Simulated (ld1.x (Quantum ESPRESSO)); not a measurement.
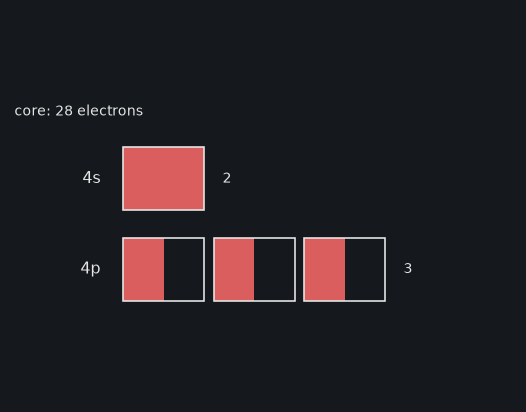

**Figure 1.** The valence shells of the reference configuration: a box for each of the 2l + 1 orbitals, shaded by the share of the shell that is filled, with the electron count at the right. The shells are those of the unaltered input.

# Pseudopotential generation, with input and output: Br

Bromine (Br, Z = 35), core [Ar] 3d10, reference valence 4s2 4p3 (an ion of charge +2), valence charge 7. (This line and the method describe the unaltered input from which the odd one was made.) Level asked for: RRKJ potential, LDA (PZ), non-relativistic, made with ld1.x (Quantum ESPRESSO) 7.5.

**Input file**
```
 &input
   title='Br', zed=35., rel=0, dft='PZ', iswitch=3,
   config='[Ar] 3d10 4s2 4p3',
   nld=2, rlderiv=1.65, eminld=-5.0, emaxld=5.0, deld=0.02
 /
 &inputp
   pseudotype=2, tm=.false., lloc=0,
   nlcc=.true., new_core_ps=.true.,
   file_pseudopw='Br.UPF', file_wfcaegen='ae.wfc', file_wfcncgen='nc.wfc', file_beta='beta', file_chi='chi'
 /
2
4P  2  1   3.00   0.00  1.15  1.15  0.0
4S  1  0   2.00   0.30  1.50  1.50  0.0
 &test
   configts(1)='4s2 4p3'
 /
```

Hardware: 1 CPU thread, shared host.

Launched with:
```bash
ld1.x < Br.in > Br.out
```

**Log**
```
     Program LD1 v.7.5

 %%%%%%%%%%%%%%%%%%%%%%%%%%%%%%%%%%%%%%%%%%%%%%%%%%%%%%%%%%%%%%%%%%%%%%%%%%%%%%
     Error in routine ld1_readin (1):
     unbound states must be empty
 %%%%%%%%%%%%%%%%%%%%%%%%%%%%%%%%%%%%%%%%%%%%%%%%%%%%%%%%%%%%%%%%%%%%%%%%%%%%%%

     stopping ...
```

**What the run reported**

```
quantity                   value
 outcome  refused by the program
```

**What went wrong**

The input is odd on purpose: an energy typed for the occupied state 4S. The generator stopped with the message “ld1_readin: unbound states must be empty”.

The calculation behind this lasted 0.01 s of wall time on one thread (processor not recorded).
